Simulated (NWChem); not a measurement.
**SVWN5/cc-pVDZ (density fitting with weigend coulomb fitting) run of C4H8O (2-butanone)**

What is the electronic atomisation energy of C4H8O (2-butanone) at SVWN5/cc-pVDZ (density fitting with weigend coulomb fitting)? 

The results are computed with NWChem 7.3.0.

## Step 1: The system as given

C4H8O: 13 atoms, total charge 0, spin state singlet. SMILES: `CCC(C)=O`. The coordinates come from a PBE0-D4/def2-TZVP relaxation. This is one conformer, not always the lowest.

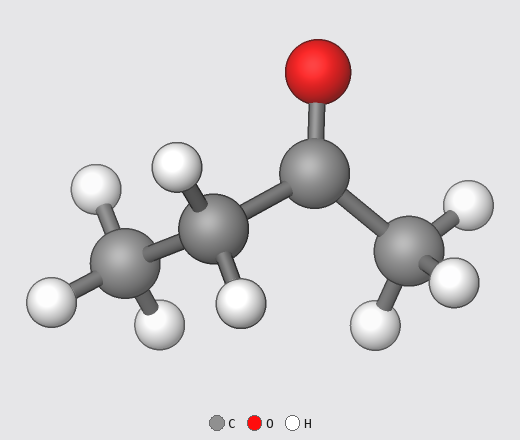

Viewed from a chosen angle; carbon grey, oxygen red, hydrogen white.

## Step 2: A single-point energy at SVWN5/cc-pVDZ (density fitting with weigend coulomb fitting) (run 1)

Input file a.xyz:

```xyz
13
C4H8O energy
C     -1.145600     1.128600    -0.438000
C      0.104000     0.866600     0.400200
C      0.917600    -0.253800    -0.206600
C      0.580900    -1.652300     0.236700
O      1.778900    -0.032900    -1.021800
H     -1.729800     1.946300    -0.012200
H     -0.871200     1.401500    -1.458700
H     -1.791800     0.248500    -0.484700
H     -0.181700     0.612400     1.425300
H      0.731300     1.759600     0.423400
H     -0.499800    -1.816400     0.230900
H      0.914800    -1.787200     1.270500
H      1.077500    -2.382200    -0.399800
```

Input file a.nw:

```
start a
title "C4H8O energy"
memory 2200 mb

geometry units angstrom noautosym nocenter noautoz
  load a.xyz
end

basis spherical bse
  * library cc-pVDZ
end

basis "cd basis" spherical
  * library "weigend coulomb fitting"
end

dft
  xc slater vwn_5
  grid fine
  convergence energy 1e-08
  maxiter 100
  mulliken
  print low
end

task dft energy
```

Command:

```bash
$ nwchem a.nw > a.out
```

The program printed:

```text
[...]
 d= 0,ls=0.0,diis     1   -230.3131712039 -4.07D+02  2.68D-02  1.32D+00     2.8
[...]
 d= 0,ls=0.0,diis    11   -230.4394781101 -6.73D-09  3.16D-07  2.37D-09     9.9
         Total DFT energy =     -230.439478110059
      One electron energy =     -664.310769837544
           Coulomb energy =      288.077468225565
    Exchange-Corr. energy =      -31.204234028471
 Nuclear repulsion energy =      176.998057530390
[...]
      Total Density - Mulliken Population Analysis
     ---------------------------------------------
    Atom       Charge   Shell Charges
 -----------   ------   -------------------------------------------------------
    1 C    6     6.15   2.02  0.64  0.39  2.16  0.89  0.05
    2 C    6     6.09   2.02  0.65  0.39  2.16  0.81  0.06
    3 C    6     6.07   2.02  0.69  0.46  2.01  0.73  0.16
    4 C    6     6.12   2.02  0.65  0.34  2.18  0.89  0.04
    5 O    8     8.14   2.01  0.84  0.86  2.82  1.59  0.02
    6 H    1     0.93   0.71  0.19  0.03
    7 H    1     0.92   0.71  0.19  0.03
    8 H    1     0.94   0.71  0.20  0.03
    9 H    1     0.95   0.72  0.21  0.03
   10 H    1     0.93   0.72  0.19  0.03
[...]
```

Run time: 11 s. Hardware: 1 thread of Intel Xeon Platinum 8488C (Sapphire Rapids), shared host; peak memory 0.13 GiB.

## Step 3: The C atom, same level (run 2)

Input file m1.nw:

```
start m1
title "C"
memory total 2200 mb
geometry noautosym nocenter noautoz
  C     0.000000    0.000000    0.000000
end
basis spherical bse
  C library cc-pVDZ
end
basis "cd basis" spherical
  C library "weigend coulomb fitting"
end
dft
  xc slater vwn_5
  mult 3
  grid fine
  convergence energy 1e-08
  iterations 100
  mulliken
  print low
end
task dft energy
```

Run the same way, it converges to -37.45779 Eh (log not shown).

Run 3 isn't shown in full; the table further down has it.

## Step 4: The O atom (run 4)

Input file o.nw:

```
start o
title "O"
memory stack 880 mb heap 220 mb global 1100 mb
geometry units angstroms noautosym nocenter noautoz
O     0.000000    0.000000    0.000000
end
basis "ao basis" spherical bse
* library cc-pVDZ
end
basis "cd basis" spherical
* library "weigend coulomb fitting"
end
dft
xc slater vwn_5
mult 3
grid fine
convergence energy 1e-08
maxiter 100
mulliken
noprint "final vectors analysis"
end
task dft energy
```

Run the same way, it converges to -74.49458 Eh (log not shown).

## Step 5: All runs side by side

| run | level | partner | energy (Eh) | wall time |
| --- | --- | --- | --- | --- |
| 1 | SVWN5/cc-pVDZ (density fitting with weigend coulomb fitting) | base | -230.439478 | 11 s |
| 2 | USVWN5/cc-pVDZ (density fitting with weigend coulomb fitting) | atoms | -37.457789 | 0.95 s |
| 3 | USVWN5/cc-pVDZ (density fitting with weigend coulomb fitting) | atoms | -0.477467 | 0.69 s |
| 4 | USVWN5/cc-pVDZ (density fitting with weigend coulomb fitting) | atoms | -74.494584 | 0.77 s |

## Step 6: Results

Level: SVWN5/cc-pVDZ (density fitting with weigend coulomb fitting).

| quantity | value |
| --- | --- |
| O atom: total energy | -74.49458 Eh |
| O atom: ⟨S²⟩ | 2.002 |
| electronic atomisation energy | 62.423 eV |

In words: Taking the molecule apart into free atoms costs 62.42 eV (1440 kcal/mol), before zero-point energy and without spin-orbit coupling. All runs together took 13 s, the longest 11 s.
